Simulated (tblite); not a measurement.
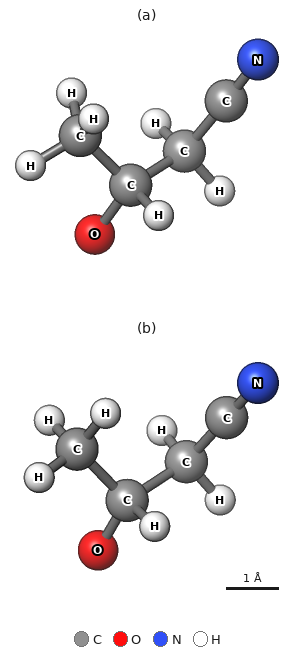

The structure of C₄H₆NO (multiplicity 2) before (top) and after (bottom) a relaxation, at one scale.

The picture is a ball-and-stick view, seen from a free direction.

Method: GFN2-xTB geometry optimisation, gas phase (tblite 0.8.0). 

Describe what moved and what it gained.

The atom that moves furthest after the best rigid fit is an H atom (0.59 Å). By element the largest moves are H 0.59 Å, N 0.31 Å, C 0.15 Å, O 0.09 Å. Near-neighbour distances that change, for instance: C–O 1.403 → 1.303 Å, C–C 1.505 → 1.569 Å, C–C 1.485 → 1.547 Å, C–H 1.123 → 1.086 Å. Among the angles between lasting bonds that change: C–C–H 111.6° → 103.7°, C–C–O 109.5° → 116.0°, O–C–C 108.4° → 113.8°. Among other motions, groups turn about C–C by about 30°. After 77 geometry steps the energy has fallen by 40.1 kJ/mol.

Cost: the GFN2-xTB geometry optimisation behind this (12 atoms in its input) needed 0.25 s on one thread of Arm Neoverse V2, with a peak memory of 0.18 GiB. The host was shared, so the time is rough.
